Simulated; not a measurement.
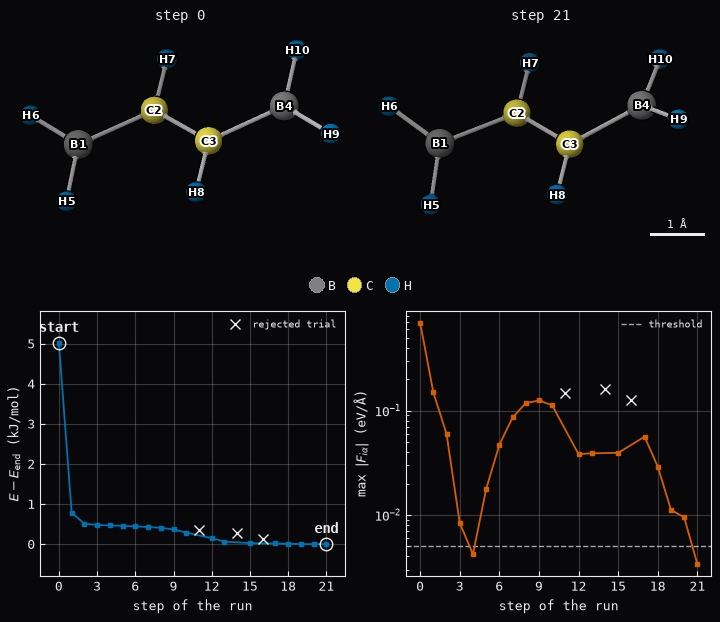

First and last geometry of a relaxation of C2H6B2, with the history of the run. The picture is a ball-and-stick view, seen from a free direction.

The start comes from PBE-D4/def2-SVP.

These are results of RKS PBE0-D4/def2-TZVP, not measurements. Set-up: force threshold 0.005 eV/Å; at most 150 steps.

Read the history and describe the run.

Answer. It converged. The energy falls by 5.02 kJ/mol in 18 accepted moves (21 points after the start). Largest force component: 0.69 eV/Å at the start, 0.0034 eV/Å at the end. The line search rejected the trial steps at points 11, 14, 16 of the run, counted from 0. The forces were under the threshold at step 4 (counted from 0), but the run went on from there. The atom that moves furthest after the best rigid fit is H9 (0.45 Å). Largest moves by element: H 0.45 Å, C 0.11 Å, B 0.05 Å. Some distances before and after: B1–H5 1.218 → 1.197 Å, C2–C3 1.373 → 1.352 Å, C2–H7 1.108 → 1.091 Å, B1–C2 1.560 → 1.544 Å.

Cost: a run of the PBE0-D4/def2-TZVP relaxation behind this (10 atoms in its input) took 61 s on 2 threads of Arm Neoverse V1. Launch command: `dft run in.yaml --threads 2 --pin off --events-out ev --progress --plain --max-ram 4352MiB`. The host was shared, and the program was a development build.
